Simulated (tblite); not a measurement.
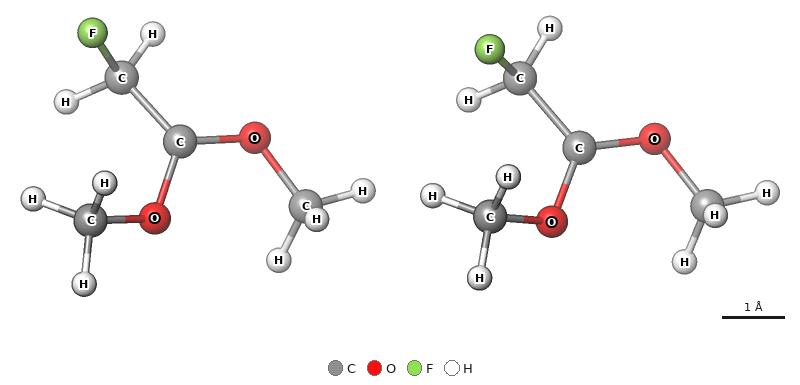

Two geometries of C$_{4}$H$_{8}$FO$_{2}$ (multiplicity 2), drawn at one scale. One is the start of a relaxation, the other its converged end. The picture is a ball-and-stick view, seen at a tilt.

Computed with GFN2-xTB geometry optimisation, gas phase (tblite 0.8.0). 

Which of the two is the end point?

Answer. The left one is the relaxed one. After 45 geometry steps the energy has fallen by 0.160 eV. The atom that moves furthest after the best rigid fit is the F atom (0.30 Å). By element the largest moves are F 0.30 Å, H 0.19 Å, C 0.18 Å, O 0.11 Å. Among the contacts that change: C–C 1.518 → 1.484 Å, C–F 1.366 → 1.398 Å, C–O 1.423 → 1.408 Å, C–H 1.084 → 1.092 Å. Bond angles that change, for instance: O–C–O 122.3° → 115.6°, F–C–H 108.3° → 104.5°, C–C–H 110.0° → 113.7°. Cost: 0.17 s on 1 thread of Arm Neoverse V2, on a shared host.
